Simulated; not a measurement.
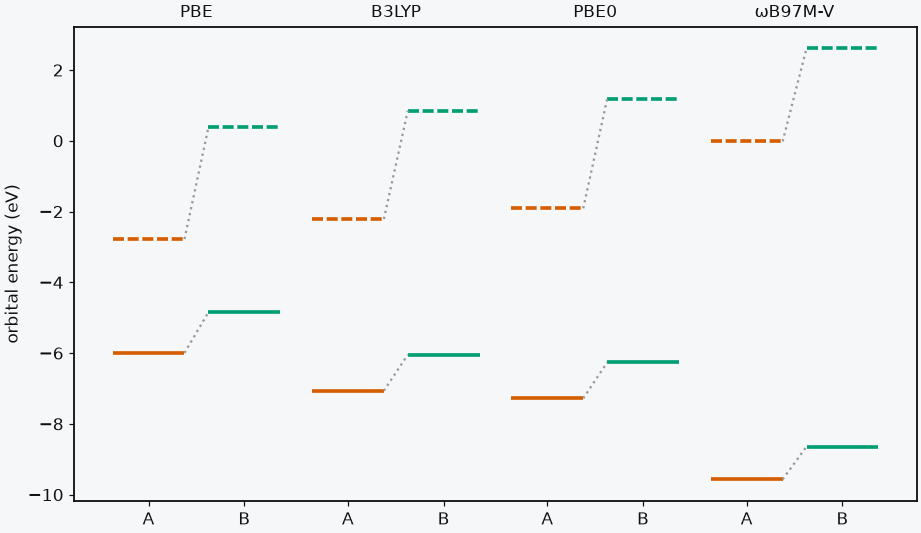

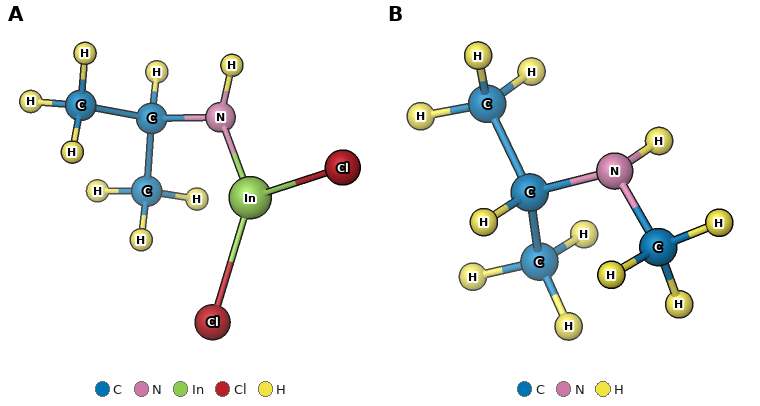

One change: A, C₃H₈Cl₂InN (SMILES CC(C)[NH][In]([Cl])[Cl]), becomes B, C₄H₁₁N (SMILES CNC(C)C). InCl₂ (bound through In) on N is replaced by CH₃. HOMO (solid) and LUMO (dashed) computed in def2-TZVPP at PBE0-D4/def2-TZVP geometries, both minima by their frequencies, gas phase. Empty levels above zero depend strongly on the basis.

What does the change do to HOMO and LUMO?

Answer. PBE: the HOMO rises by 1.15 eV, the LUMO rises by 3.15 eV, and the separation goes from 3.22 to 5.22 eV. B3LYP: the HOMO rises by 1.02 eV, the LUMO rises by 3.06 eV, and the separation goes from 4.85 to 6.89 eV. PBE0: the HOMO rises by 1.02 eV, the LUMO rises by 3.09 eV, and the separation goes from 5.37 to 7.45 eV. ωB97M-V: the HOMO rises by 0.93 eV, the LUMO rises by 2.64 eV, and the separation goes from 9.55 to 11.26 eV.

Do the functionals agree on the effect?

Answer. They agree on the direction for both levels; the HOMO shift lies between 0.93 and 1.15 eV and the LUMO shift between 2.64 and 3.15 eV, while the separations themselves differ by up to 6.3 eV between functionals.

Note: core potentials past krypton; spin-orbit coupling is left out, and with In it can shift these values; one conformer of each flexible molecule.
